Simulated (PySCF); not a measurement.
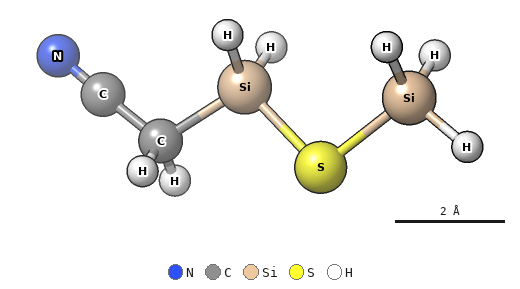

**Figure 1.** The input geometry (ball-and-stick view, seen at a tilt).

**Core-level calculation, with input and output: C$_{2}$H$_{7}$NSSi$_{2}$**

The run: core-level calculation of C$_{2}$H$_{7}$NSSi$_{2}$. Method and program: delta-SCF UKS B3LYP, pcX-2 on the ionised atom, pcseg-1 elsewhere, spin-free X2C (PySCF 2.14.0).

### Input
```
{"job": {"kind": "xps", "xc": "B3LYP"}, "charge": 0, "multiplicity": 1}
N      3.284838     0.804925     1.803667
C      2.468012     0.165523     1.288291
C      1.415401    -0.596351     0.649660
Si    -0.201583     0.395795     0.529538
S     -1.578585    -0.941778    -0.431527
Si    -3.296968     0.353010    -0.567721
H      1.222443    -1.521057     1.217612
H      1.726009    -0.890765    -0.366068
H      0.017990     1.626773    -0.281944
H     -0.665334     0.772126     1.895147
H     -4.358095    -0.453319    -1.230359
H     -2.978779     1.564428    -1.379491
H     -3.740958     0.782390     0.791102
```

The first line tells a small driver script what to run in PySCF; the rest is the geometry in Å.

Hardware: 1 CPU thread, shared host.

Run as:
```bash
OMP_NUM_THREADS=1 python <driver script> task.json out
```

### Output
```
ground state, core basis on atom 0 (N), 162 functions
  cycle   1  E = -1114.47940349  |g| = 5.19e-01
  cycle   2  E = -1114.25535844  |g| = 1.12e+00
  cycle   3  E = -1114.54474037  |g| = 1.62e-01
  cycle   4  E = -1114.55116248  |g| = 4.22e-02
  cycle   5  E = -1114.55166661  |g| = 9.91e-03
  cycle   6  E = -1114.55170010  |g| = 1.84e-03
  cycle   7  E = -1114.55170056  |g| = 4.78e-04
  E(ground) = -1114.55155319 Eh
hole in N 1s of atom 0
  cycle   1  E = -1098.96973397  |g| = 1.85e+00
  cycle   2  E = -1093.93420206  |g| = 2.81e+00
  cycle   3  E = -1098.85608207  |g| = 1.06e+00
[... 105 cycles left out ...]
  cycle  10  E = -1046.76339058  |g| = 4.46e-04
  E(ion) = -1046.76341248 Eh   <S^2> = 0.7520   hole on atom = 1.000   binding energy = 1846.068 eV
hole in Si 2p of atom 5
  cycle   1  E = -1110.30761553  |g| = 1.22e+00
  cycle   2  E = -1110.07707245  |g| = 1.16e+00
  cycle   3  E = -1110.58061184  |g| = 2.94e-01
  cycle   4  E = -1110.63651736  |g| = 1.02e-01
  cycle   5  E = -1110.64099506  |g| = 6.25e-02
  cycle   6  E = -1110.64258469  |g| = 2.63e-02
  cycle   7  E = -1110.64291124  |g| = 3.82e-03
  cycle   8  E = -1110.64291982  |g| = 9.33e-04
  cycle   9  E = -1110.64292018  |g| = 3.76e-04
  E(ion) = -1110.64292462 Eh   <S^2> = 0.7531   hole on atom = 1.002   binding energy = 107.818 eV
  2p3/2 = 107.568 eV   2p1/2 = 108.189 eV
```

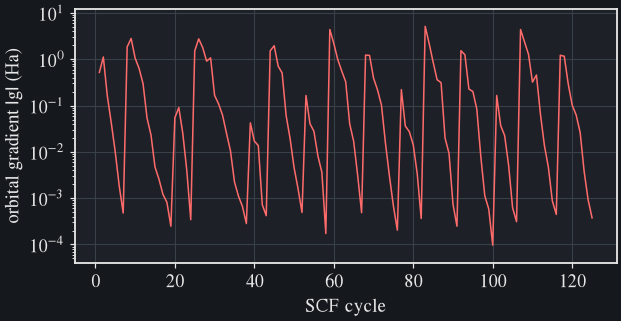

**Figure 2.** Convergence of the self-consistent field: orbital gradient |g| against the SCF cycle. All cycles printed in the log are drawn one after another.

### Key numbers

```tsv
quantity	value
outcome	converged
wall time	2.3 min
peak memory	0.79 GiB
```

Hardware: one thread of Arm Neoverse N1. The machine was shared with other jobs.
